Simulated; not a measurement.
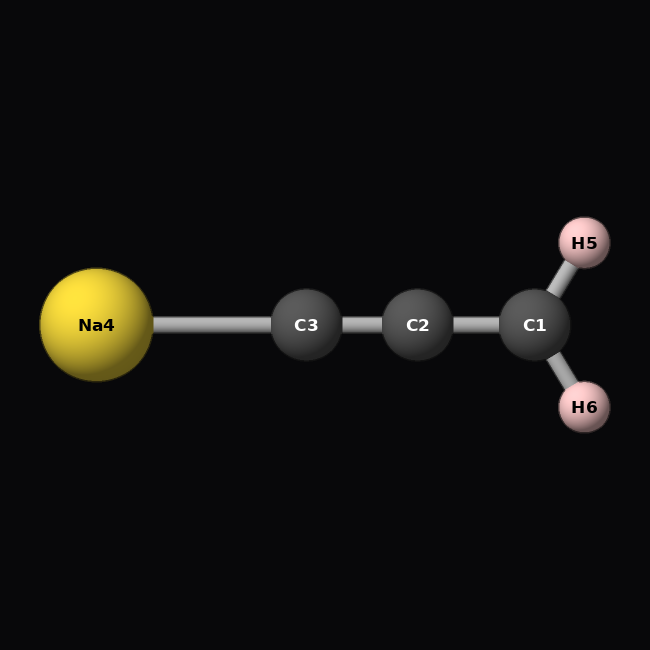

The questions are on Mulliken charges. Charge +1, singlet. The geometry was computed by an optimisation with PBE0-D4/def2-TZVP. No frequency run is at hand to confirm it as a minimum. Level of theory: RKS PBE0-D4/def2-TZVP.

List the Mulliken charges.

| atom | value (e) |
| --- | --- |
| C1 | −0.10 |
| C2 | −0.47 |
| C3 | 0.14 |
| Na4 | 0.99 |
| H5 | 0.22 |
| H6 | 0.22 |

Mulliken values depend strongly on the basis set and can even reverse the polarity of a bond.

The PBE0-D4/def2-TZVP run behind this (6 atoms in its input) needed 16 s (wall time) on 2 threads of Arm Neoverse V1. The host was shared with other jobs. The program was a development build.
